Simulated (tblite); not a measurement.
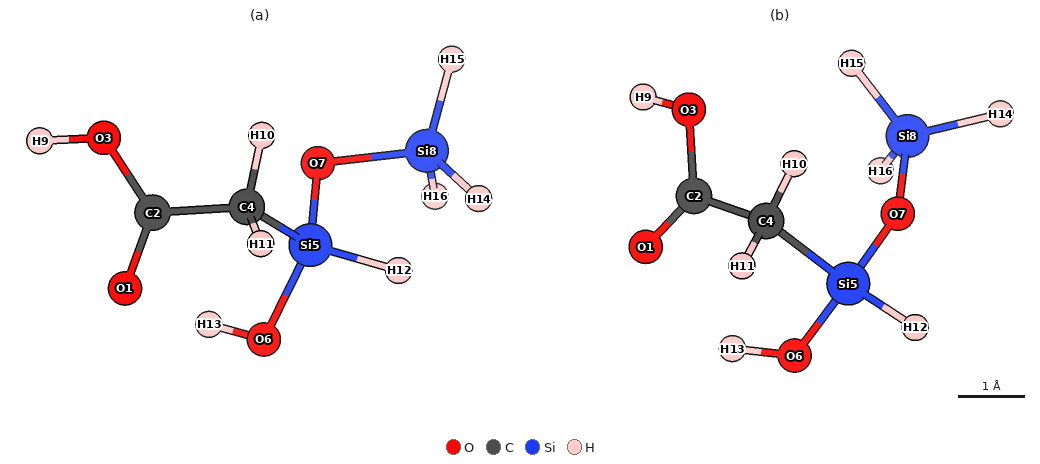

The structure of C₂H₈O₄Si₂ before (left) and after (right) a relaxation, at one scale.

Style: ball-and-stick. Shown at a tilt.

All numbers below come from GFN2-xTB geometry optimisation, gas phase (tblite 0.8.0). 

Summarise the run.

The energy falls by 40.2 kcal/mol in 167 geometry steps. H15 moves most after the best rigid fit: 1.91 Å. Largest moves by element: H 1.91 Å, O 1.36 Å, Si 0.79 Å, C 0.60 Å. Among the contacts that change: Si5–Si8 2.808 → 3.176 Å, Si5–O6 1.735 → 1.612 Å, O7–Si8 1.745 → 1.626 Å, Si5–O7 1.699 → 1.614 Å. Among the angles between lasting bonds that change: Si5–O7–Si8 109.2° → 157.3°, C2–O3–H9 120.2° → 110.3°, O1–C2–C4 115.3° → 124.8°. Among other motions, groups turn about Si5–O7 by about 170°, O7–Si8 by about 170°, Si5–O6 by about 50°.

Timing: the GFN2-xTB geometry optimisation behind this (16 atoms in its input) took 2.1 s on one thread of Arm Neoverse N1, with a peak memory of 0.18 GiB. The host was shared, so the time is rough.
